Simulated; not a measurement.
# AlNO4 (built on the sites of a database entry of AlAsO4): relaxing the cell for a phonon run

Aim: bring AlNO4 (built on the sites of a database entry of AlAsO4) to small forces and stress, as phonons need.

Program: an electronic-structure code. Level of theory: DFT r2SCAN, scalar-relativistic, plane waves, PAW. Results are calculated unless marked as measured.

The structure was built from a prototype and need not be the compound's stable phase.

## Step 1: Starting point

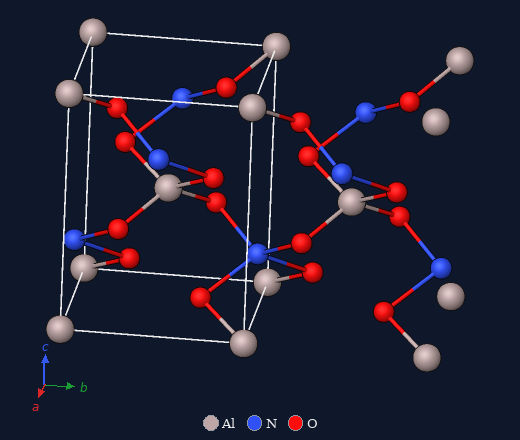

The cell as given, slightly off an axis (aluminium light grey, nitrogen blue, oxygen red). 1×2×1 cells are drawn. This picture shows the conventional cell, with its axes. Bonds to atoms that aren't drawn are left out. Some periodic images of atoms are drawn too.

## Step 2: Probe on a coarse mesh

A quick single point on a coarse mesh tells whether the cell has a gap and how far it is from rest, which sets the k mesh and smearing that follow.

Input file input.yaml:

```yaml
crystal:
  lattice:
    - [-2.23774, 2.23774, 3.03236]
    - [2.23774, -2.23774, 3.03236]
    - [2.23774, 2.23774, -3.03236]
  atoms:
    - { symbol: Al, position: [0.0, 0.0, 0.0] }
    - { symbol: "N", position: [0.25, 0.75, 0.5] }
    - { symbol: O, position: [0.389, 0.35, 0.503] }
    - { symbol: O, position: [0.65, 0.153, 0.039] }
    - { symbol: O, position: [0.847, 0.886, 0.497] }
    - { symbol: O, position: [0.114, 0.611, 0.961] }
kpoints:
  mp_grid: { grid: [6, 6, 6] }
hamiltonian:
  xc: r2scan
scf:
  occupations: { method: gaussian, width: 0.1 }
output:
  forces: true
  stress: true
  eigenvalues: true
```

The run is started by

```
$ dft run input.yaml --threads 8 --pin off --max-ram 14336MiB --backend cpu --events-out ev --progress --plain --runs-dir out
```

Numbers of over 12 decimals in the logs are rounded to 6 here.

Log:

```text
Engine: dft, x86_64-unknown-linux-gnu
Pseudopotentials: kind: paw
Pseudopotential: Al, paw, valence charge 3, recommended cutoff 500 eV (meta_gga), Al.paw
Pseudopotential: N, paw, valence charge 5, recommended cutoff 500 eV (meta_gga), N.paw
Pseudopotential: O, paw, valence charge 6, recommended cutoff 500 eV (meta_gga), O.paw
Functional definition: r2SCAN
  parameter k0 = 0.174
[...]
k-point 0: bands = [... 12 lower, 1.4240, 2.8013, 2.8013, 3.2297, 3.3204, 5.0527, 6.8327, 6.8327, ... 2 higher]
  k-point 1: bands = [... 12 lower, 1.6740, 2.0644, 2.6956, 3.1758, 3.7398, 5.1013, 6.4367, 6.8275, ... 2 higher]
  k-point 2: bands = [... 12 lower, 1.9716, 2.0603, 2.7045, 2.9060, 3.7347, 4.8294, 6.0309, 6.8258, ... 2 higher]
  k-point 35: bands = [... 12 lower, 1.1351, 2.5151, 2.6776, 2.6776, 2.6929, 5.1645, 5.9340, 5.9340, ... 2 higher]
[key lines of the parts left out:]
SCF converged after 9 iterations
Free energy (F): -3187.162747 eV
Fermi energy:    3.164913 eV
P = ⅓ Tr σ = -11.0408 GPa (-110.408 kbar)
```

Wall time 1.8 s (8 threads of Intel Xeon Platinum 8259CL at 2.50GHz (Skylake/Cascade Lake), shared host); peak memory 0.62 GiB.

Numbers from this step:

```
pressure          : -11.04 GPa
volume per atom   : 10.12 Å³
gap on the k-mesh : 0 eV
```

The coarse mesh shows no gap and a pressure of -11.0 GPa.

## Step 3: Coarse relaxation

The start is far from rest, so a relaxation with loose tolerances brings it close first.

input.yaml, as its differences from that of step 2:

```diff
@@ -22 +22,6 @@
   eigenvalues: true
+relax:
+  adjacent_minimum: "off"
+  f_tol: 0.05
+  max_steps: 80
+  cell: { stress_tol: 0.5 }
```

Log:

```text
[...]
Crystal: 6 atoms, lattice volume = 60.738 Å³
Basis set: ecut = 500 eV, 1511 PW (Γ), exchange–correlation on 128×128×128 points (64 copies of the dense FFT grid, shifted against one another)
Bands: 22, of which v1, the nominal top of the filled ones, is band 16 counted from 1 (15 counted from 0)
Symmetry: 4 space group operations
[...]
- [2.246411, -2.246411, 3.221422]
    - [2.246411, 2.246411, -3.221422]
  atoms:
    - { symbol: Al, position: [-9.666806294782245e-19, -7.24426799166056e-19, -1.4050722158105789e-18] }
    - { symbol: N, position: [0.250000, 0.750000, 0.500000] }
    - { symbol: O, position: [0.294730, 0.438609, 0.469408] }
    - { symbol: O, position: [0.561391, 0.030800, -0.143879] }
    - { symbol: O, position: [0.969200, 0.825321, 0.530592] }
    - { symbol: O, position: [0.174679, 0.705270, 1.143879] }
[key lines of the parts left out:]
SCF converged after 4 iterations
Free energy (F): -3195.789130 eV
Fermi energy:    5.684593 eV
P = ⅓ Tr σ = -0.1714 GPa (-1.714 kbar)
```

The job ended after 16 s (8 threads; peak memory 0.73 GiB).

Step by step:

```
step  energy less that of the first step (eV)  largest force component (eV/Å)  pressure (GPa)  volume (Å³)
   1                                   0.0000                          3.0796          -11.04        60.74
   2                                  -3.6725                          3.2725          -17.49        60.64
   3                                  -7.3037                          2.6694          -11.78        58.31
   4                                  -7.7409                          3.3915           19.67        57.56
   5                                  -8.4897                          0.9362            6.99        60.22
   6                                  -8.6170                          0.1188           -0.41        64.58
   7                                  -8.6221                          0.0954           -0.10        64.72
   8                                  -8.6234                          0.0294           -0.20        65.03
  9*                                  -8.6264                          0.0305           -0.17        65.03
```

Relaxation steps marked * repeat the geometry before them on a plane-wave basis chosen anew for their cell, so energy and pressure can jump there.

Forces are held to the 4 operations that the run works with; a distortion that breaks them can't arise in this run.

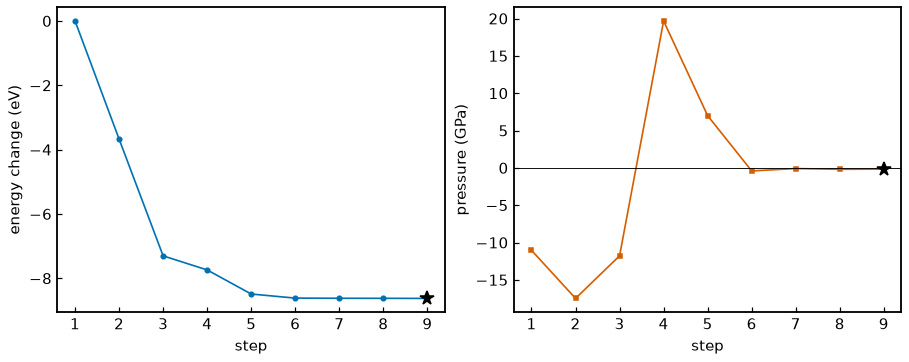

Energy and pressure along the relaxation. Stars mark steps on a basis chosen anew.

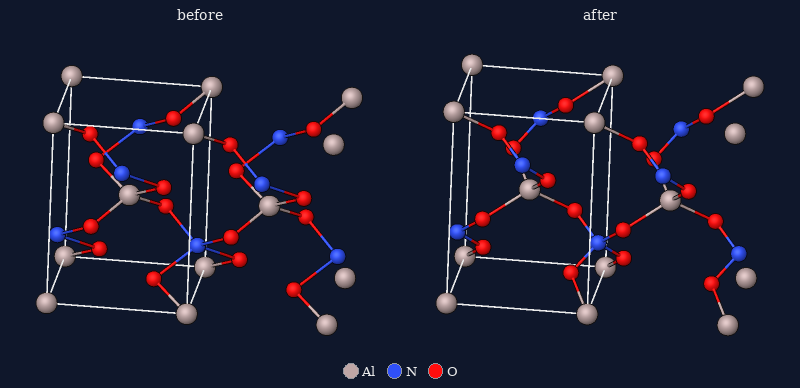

The structure before and after the relaxation, drawn at the same scale. Bonds to atoms that aren't drawn are left out.

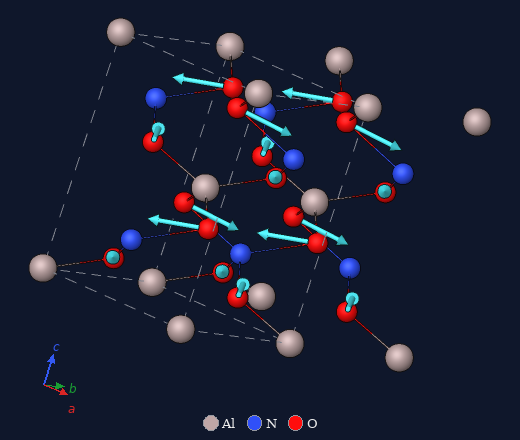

Displacements in the relaxation, exaggerated, measured against the changing cell; the longest in the cell stands for 0.60 Å. Bonds to atoms that aren't drawn are left out. 1×2×1 conventional cells are drawn. Some periodic images of atoms are drawn too.

```
conventional cell, symmetrised  before  after  change
                         a (Å)   4.475  4.493  +0.4 %
                         b (Å)   4.475  4.493  +0.4 %
                         c (Å)   6.065  6.443  +6.2 %
              volume (Å³/atom)   10.12  10.84  +7.1 %
```

The atoms that moved most (Å, as changes of fractional coordinates times the final cell):

```
atom      dx      dy      dz  length
  O4  -0.486  -0.335  -0.090   0.598
  O3   0.335  -0.486   0.090   0.598
  O5  -0.335   0.486   0.090   0.598
  O6   0.486   0.335  -0.090   0.598
```

Final coordinates:

```xyz
6
Lattice="-2.2464 2.2464 3.2214 2.2464 -2.2464 3.2214 2.2464 2.2464 -3.2214" Properties=species:S:1:pos:R:3 pbc="T T T"
Al    0.0000    0.0000    0.0000
N     2.2464    0.0000    1.6107
O     1.3777    0.7313    0.8502
O    -1.5151    0.8687    2.3712
O     0.8687    1.5151    4.0717
O     3.7615    1.3777   -0.8502
```

Numbers from this step:

```yaml
pressure: -0.1714 GPa
gap_on_the_k_mesh: 6.730 eV
volume_per_atom: 10.84 Å³
direct_gap_on_mesh: 7.309 eV
```

In this step the volume went from 10.12 to 10.84 Å³/atom.

## Step 4: Bringing the structure to rest

The cell and atoms are relaxed, since residual forces and stress would shift the frequencies.

Input file input.yaml:

```yaml
crystal:
  lattice:
    - [-2.2464105111, 2.2464105111, 3.2214215596]
    - [2.2464105111, -2.2464105111, 3.2214215596]
    - [2.2464105111, 2.2464105111, -3.2214215596]
  atoms:
    - { symbol: Al, position: [0.0, 0.0, 0.0] }
    - { symbol: "N", position: [0.25, 0.75, 0.5] }
    - { symbol: O, position: [0.2947295362, 0.4386085126, 0.4694081405] }
    - { symbol: O, position: [0.5613914874, 0.0307996279, -0.1438789764] }
    - { symbol: O, position: [0.9692003721, 0.8253213957, 0.5305918595] }
    - { symbol: O, position: [0.1746786043, 0.7052704638, 1.1438789764] }
kpoints:
  mp_grid: { grid: [6, 6, 6] }
hamiltonian:
  xc: r2scan
scf:
  occupations: { method: gaussian, width: 0.02 }
output:
  forces: true
  stress: true
  eigenvalues: true
relax:
  adjacent_minimum: "off"
  f_tol: 0.005
  max_steps: 80
  cell: { stress_tol: 0.05 }
```

Log:

```text
[...]
Crystal: 6 atoms, lattice volume = 65.026 Å³
Basis set: ecut = 500 eV, 1647 PW (Γ), exchange–correlation on 144×144×144 points (64 copies of the dense FFT grid, shifted against one another)
Bands: 22, of which v1, the nominal top of the filled ones, is band 16 counted from 1 (15 counted from 0)
[... 1 set-up line as in the run before ...]
[...]
k-points: 36 of 216 (time reversal used)
[...]
SCF iter   1: F=—  HF=-3195.669595 eV  |F-HF|=—  |Δ(HF+E_count)|=         —  Δρ=1.26e-2  dr2=6.40e-2  dr2_τ=5.22e-1  ethr=1.77e-3  ⟨swp⟩=6.0  Hψ=4106  notcnv=0
[...]
SCF iter   7: F=-3195.789130 eV  HF=-3195.789130 eV  |F-HF|=3.95e-9  |Δ(HF+E_count)|=   2.18e-7  Δρ=5.08e-6  dr2=4.82e-9  dr2_τ=9.15e-10  ethr=3.13e-10  ⟨swp⟩=8.7  Hψ=3547  notcnv=0
SCF 1 converged in 7 iterations: F = -3195.789130 eV  dr2 = 4.82e-9
[...]
relax step   1: F+E_penalty+E_count = -3195.78913046 eV  Δ(F+E_penalty+E_count) = +0.000e0 eV  max|allowed force component| = 3.044e-2 eV/Å  Δτ_max = 0.0000 Å  P = -0.171 GPa  Ω = 65.026 Å³  (7 SCF iters, dr2 threshold 1.00e-7 eV, accepted)
Crystal: 6 atoms, lattice volume = 65.032 Å³
[...]
SCF iter   5: F=-3195.789342 eV  HF=-3195.789342 eV  |F-HF|=4.44e-9  |Δ(HF+E_count)|=   6.89e-9  Δρ=8.10e-6  dr2=1.12e-8  dr2_τ=2.29e-9  ethr=2.60e-10  ⟨swp⟩=4.0  Hψ=2544  notcnv=0
SCF 2 converged in 5 iterations: F = -3195.789342 eV  dr2 = 1.12e-8
relax step   2: F+E_penalty+E_count = -3195.78934195 eV  Δ(F+E_penalty+E_count) = -2.115e-4 eV  max|allowed force component| = 1.710e-2 eV/Å  Δτ_max = 0.0018 Å  P = -0.097 GPa  Ω = 65.032 Å³  energy of the carried Pulay correction = -3.839e-6 eV  (5 SCF iters, dr2 threshold 8.31e-8 eV, accepted)
Crystal: 6 atoms, lattice volume = 65.078 Å³
[...]
SCF iter   6: F=-3195.789535 eV  HF=-3195.789535 eV  |F-HF|=8.70e-10  |Δ(HF+E_count)|=   4.52e-8  Δρ=5.51e-6  dr2=7.87e-9  dr2_τ=1.42e-9  ethr=1.10e-10  ⟨swp⟩=4.0  Hψ=2612  notcnv=0
SCF 3 converged in 6 iterations: F = -3195.789535 eV  dr2 = 7.87e-9
relax step   3: F+E_penalty+E_count = -3195.78953499 eV  Δ(F+E_penalty+E_count) = -1.930e-4 eV  max|allowed force component| = 3.102e-3 eV/Å  Δτ_max = 0.0046 Å  P = +0.002 GPa  Ω = 65.078 Å³  energy of the carried Pulay correction = -3.352e-5 eV  (6 SCF iters, dr2 threshold 3.53e-8 eV, accepted)
[...]
SCF iter   5: F=-3195.789561 eV  HF=-3195.789561 eV  |F-HF|=1.82e-11  |Δ(HF+E_count)|=  2.88e-10  Δρ=2.14e-7  dr2=7.89e-12  dr2_τ=5.30e-12  ethr=1.00e-12  ⟨swp⟩=4.0  Hψ=2626  notcnv=0
SCF 4 converged in 5 iterations: F = -3195.789561 eV  dr2 = 7.89e-12
relax step   4: F+E_penalty+E_count = -3195.78956117 eV  Δ(F+E_penalty+E_count) = -2.618e-5 eV  max|allowed force component| = 3.086e-3 eV/Å  Δτ_max = 0.0000 Å  P = +0.002 GPa  Ω = 65.078 Å³  stress off target by 4.23e-2 GPa  SCF on the basis re-selected at this cell (its energy is not comparable with the rows above)  (5 SCF iters)
[...]
SCF converged after 5 iterations
Free energy (F): -3195.789561 eV
[...]
Internal energy: -3195.789561 eV  (E = F + TS)
E sigma→0 (E₀):  -3195.789561 eV
Fermi energy:    5.684352 eV
[...]
--- Forces (eV/Å), atoms counted from 1 ---
  atom   1  Al    -0.00000000     0.00000000     0.00000000
  atom   2  N      0.00000000     0.00000000     0.00000000
  atom   3  O     -0.00158067     0.00308557     0.00023569
  atom   4  O      0.00308557     0.00158067    -0.00023569
  atom   5  O      0.00158067    -0.00308557     0.00023569
  atom   6  O     -0.00308557    -0.00158067    -0.00023569
  max |Σ_I F_I| component: 4.86e-17 eV/Å
--- Stress (GPa, compression-positive) ---
        0.024361      -0.000041      -0.000000
        0.000041       0.024361      -0.000000
       -0.000000      -0.000000      -0.042309
  P = ⅓ Tr σ = 0.0021 GPa (0.021 kbar)
--- Band table (eV; the first three rows and the last of 36) ---
  k-point 0: bands = [... 12 lower, 1.1101, 1.4326, 1.7310, 1.7310, 9.0494, 10.6181, 11.7579, 11.7579, ... 2 higher]
  k-point 1: bands = [... 12 lower, 1.1924, 1.2711, 1.7880, 1.8602, 9.6533, 10.7876, 11.3028, 11.6273, ... 2 higher]
  k-point 2: bands = [... 12 lower, 0.9461, 1.6107, 1.9838, 2.1063, 10.1783, 10.7349, 10.9218, 11.7788, ... 2 higher]
  k-point 35: bands = [... 12 lower, 0.2882, 1.8575, 2.3193, 2.3193, 9.7591, 11.2386, 11.2386, 11.6442, ... 2 higher]
--- Relaxed structure (3 steps of the walk, 3 accepted, 1 SCFs on fresh bases) ---
[...]
cell:  # Å, volume = 65.0777 Å³
    - [-2.251937, 2.251937, 3.208188]
    - [2.251937, -2.251937, 3.208188]
    - [2.251937, 2.251937, -3.208188]
  atoms:
    - { symbol: Al, position: [0, 0, 0] }
    - { symbol: N, position: [0.250000, 0.75, 0.5] }
    - { symbol: O, position: [0.293091, 0.438421, 0.468848] }
    - { symbol: O, position: [0.561579, 0.030427, -0.145331] }
    - { symbol: O, position: [0.969573, 0.824243, 0.531152] }
    - { symbol: O, position: [0.175757, 0.706909, 1.145331] }
```

Run time: 6.8 s. Hardware: 8 threads; peak memory 0.74 GiB.

Step by step:

```
step  energy less that of the first step (eV)  largest force component (eV/Å)  pressure (GPa)  volume (Å³)
   1                                   0.0000                          0.0304           -0.17        65.03
   2                                  -0.0002                          0.0171           -0.10        65.03
   3                                  -0.0004                          0.0031            0.00        65.08
  4*                                  -0.0004                          0.0031            0.00        65.08
```

Relaxation steps marked * repeat the geometry before them on a plane-wave basis chosen anew for their cell, so energy and pressure can jump there.

The run keeps the 4 symmetry operations that it works with, so distortions that break them were not tested.

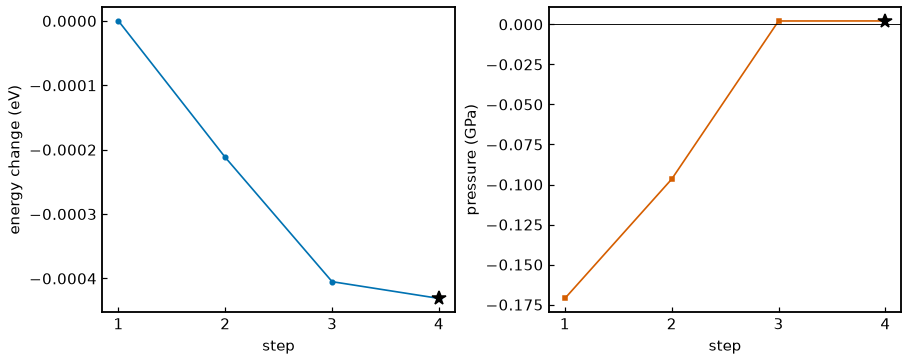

Energy and pressure along the relaxation. Stars mark steps on a basis chosen anew.

```
conventional cell, symmetrised  before  after  change
                         a (Å)   4.493  4.504  +0.2 %
                         b (Å)   4.493  4.504  +0.2 %
                         c (Å)   6.443  6.416  -0.4 %
              volume (Å³/atom)   10.84  10.85  +0.1 %
```

The relaxed structure:

```cif
data_structure
_symmetry_space_group_name_H-M 'P 1'
_symmetry_Int_Tables_number 1
_cell_length_a 4.5205
_cell_length_b 4.5205
_cell_length_c 4.5205
_cell_angle_alpha 120.243
_cell_angle_beta 120.243
_cell_angle_gamma 89.579
_cell_volume 65.08
loop_
_atom_site_label
_atom_site_type_symbol
_atom_site_fract_x
_atom_site_fract_y
_atom_site_fract_z
_atom_site_occupancy
Al1 Al 0.00000 0.00000 0.00000 1
N2 N 0.25000 0.75000 0.50000 1
O3 O 0.29309 0.43842 0.46885 1
O4 O 0.56158 0.03043 0.85467 1
O5 O 0.96957 0.82424 0.53115 1
O6 O 0.17576 0.70691 0.14533 1
```

This step gave:

```
pressure           : 0.002138 GPa
volume per atom    : 10.85 Å³
direct gap on mesh : 7.318 eV
```

In this step the volume went from 10.84 to 10.85 Å³/atom.

## Step 5: Relaxing to small forces for the phonons

Phonons need a cell at rest on their own settings, so the relaxation is repeated with tight tolerances on forces and stress, using the mesh and the filling of the phonon run that follows.

Input file input.yaml:

```yaml
crystal:
  lattice:
    - [-2.2519373012, 2.2519373012, 3.2081877892]
    - [2.2519373012, -2.2519373012, 3.2081877892]
    - [2.2519373012, 2.2519373012, -3.2081877892]
  atoms:
    - { symbol: Al, position: [0.0, 0.0, 0.0] }
    - { symbol: "N", position: [0.25, 0.75, 0.5] }
    - { symbol: O, position: [0.2930905123, 0.4384211331, 0.4688479058] }
    - { symbol: O, position: [0.5615788669, 0.0304267727, -0.1453306208] }
    - { symbol: O, position: [0.9695732273, 0.8242426065, 0.5311520942] }
    - { symbol: O, position: [0.1757573935, 0.7069094877, 1.1453306208] }
kpoints:
  mp_grid: { grid: [8, 8, 8] }
hamiltonian:
  xc: r2scan
scf:
  occupations: { method: fixed }
output:
  forces: true
  stress: true
  eigenvalues: true
relax:
  adjacent_minimum: "off"
  f_tol: 0.001
  max_steps: 60
  cell: { stress_tol: 0.01 }
```

Log:

```text
[...]
Crystal: 6 atoms, lattice volume = 65.078 Å³
Basis set: ecut = 500 eV, 1647 PW (Γ), exchange–correlation on 144×144×144 points (64 copies of the dense FFT grid, shifted against one another)
Bands: 22, of which v1, the nominal top of the filled ones, is band 16 counted from 1 (15 counted from 0)
[... 1 set-up line as in the run before ...]
[...]
cell:  # Å, volume = 65.0529 Å³
    - [-2.252809, 2.252809, 3.204485]
    - [2.252809, -2.252809, 3.204485]
    - [2.252809, 2.252809, -3.204485]
  atoms:
    - { symbol: Al, position: [0, 0, 0] }
    - { symbol: N, position: [0.25, 0.75, 0.5] }
    - { symbol: O, position: [0.293021, 0.438392, 0.468935] }
    - { symbol: O, position: [0.561608, 0.030543, -0.145371] }
    - { symbol: O, position: [0.969457, 0.824086, 0.531065] }
    - { symbol: O, position: [0.175914, 0.706979, 1.145371] }
[key lines of the parts left out:]
SCF converged after 5 iterations
Free energy (F): -3195.789562 eV
Fermi energy:    2.324155 eV
P = ⅓ Tr σ = 0.0047 GPa (0.047 kbar)
```

The job ended after 13 s (8 threads; peak memory 0.81 GiB).

Relaxation path:

```
step  energy less that of the first step (eV)  largest force component (eV/Å)  pressure (GPa)  volume (Å³)
   1                                   0.0000                          0.0031            0.00        65.08
   2                                   0.0000                          0.0023            0.00        65.07
   3                                   0.0000                          0.0010            0.00        65.05
  4*                                   0.0000                          0.0010            0.00        65.05
```

Relaxation steps marked * repeat the geometry before them on a plane-wave basis chosen anew for their cell, so energy and pressure can jump there.

The run keeps the 4 symmetry operations that it works with, so distortions that break them were not tested.

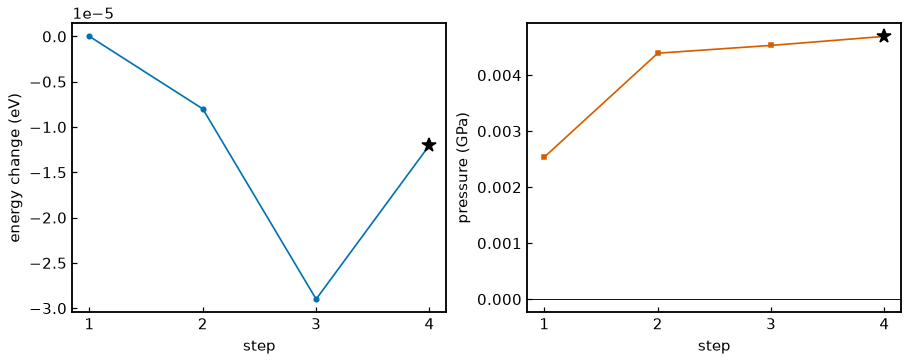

Energy and pressure along the relaxation. Stars mark steps on a basis chosen anew.

```
conventional cell, symmetrised  before  after  change
                         a (Å)   4.504  4.506  +0.0 %
                         b (Å)   4.504  4.506  +0.0 %
                         c (Å)   6.416  6.409  -0.1 %
              volume (Å³/atom)   10.85  10.84  -0.0 %
```

The relaxed structure:

```cif
data_structure
_symmetry_space_group_name_H-M 'P 1'
_symmetry_Int_Tables_number 1
_cell_length_a 4.5187
_cell_length_b 4.5187
_cell_length_c 4.5187
_cell_angle_alpha 120.192
_cell_angle_beta 120.192
_cell_angle_gamma 89.668
_cell_volume 65.05
loop_
_atom_site_label
_atom_site_type_symbol
_atom_site_fract_x
_atom_site_fract_y
_atom_site_fract_z
_atom_site_occupancy
Al1 Al 0.00000 0.00000 0.00000 1
N2 N 0.25000 0.75000 0.50000 1
O3 O 0.29302 0.43839 0.46893 1
O4 O 0.56161 0.03054 0.85463 1
O5 O 0.96946 0.82409 0.53107 1
O6 O 0.17591 0.70698 0.14537 1
```

This step gave:

| Quantity | Value |
| --- | --- |
| pressure | 0.004692 GPa |
| volume per atom | 10.84 Å³ |
| direct gap on mesh | 7.322 eV |

The largest force component left is 0.97 meV/Å and the pressure is 0.005 GPa, within the tolerances set. The cell now holds 10.84 Å³/atom.

## Step 6: Results

```json
{
  "space group after relaxation (within 0.01 Å)": "I-4",
  "lattice constant a": "4.506 Å",
  "lattice constant b": "4.506 Å",
  "lattice constant c": "6.409 Å",
  "volume per atom": "10.8 Å³",
  "gap on the k-mesh": "6.73 eV"
}
```

What this shows: The largest force component left is 0.97 meV/Å and the pressure is 0.005 GPa, within the tolerances set. The cell now holds 10.84 Å³/atom. The relaxation keeps the symmetry of its start, so it says nothing on stability against lower symmetry. The starting cell was built on a prototype and not taken from a measurement, so the phase need not exist.

[Logs are printed without paths, hosts, clocks, repeated set-up lines and the standing remarks that a program may print on its own settings, such as how far it seeks lower states.]

[Hosts, paths, dates, database ids (printed as entryN), source tags and the programs' standing remarks are cut or masked in the printed files.]
